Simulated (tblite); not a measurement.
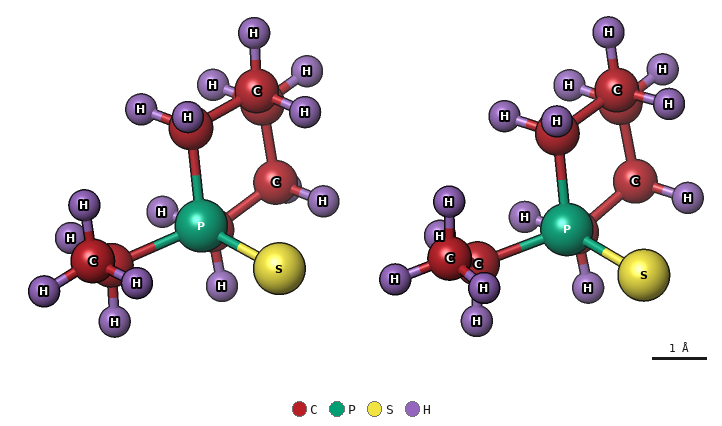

Two geometries of C$_{7}$H$_{15}$PS, drawn at one scale. One is the start of a relaxation, the other its converged end. A ball-and-stick model, seen from a free direction.

Level of theory: GFN2-xTB geometry optimisation, gas phase (tblite 0.8.0). 

Which one is relaxed?

Answer. The left one is the relaxed one. The energy falls by 0.139 eV in 74 geometry steps. The atom that moves furthest after the best rigid fit is an H atom (0.35 Å). By element the largest moves are H 0.35 Å, C 0.16 Å, S 0.15 Å, P 0.12 Å. Some distances before and after: C–P 1.795 → 1.852 Å, C–P 1.811 → 1.844 Å, C–H 1.112 → 1.093 Å, C–C 1.532 → 1.527 Å. Bond angles that change, for instance: C–C–P 115.4° → 110.4°, P–C–C 112.9° → 107.9°, P–C–C 112.4° → 108.1°.
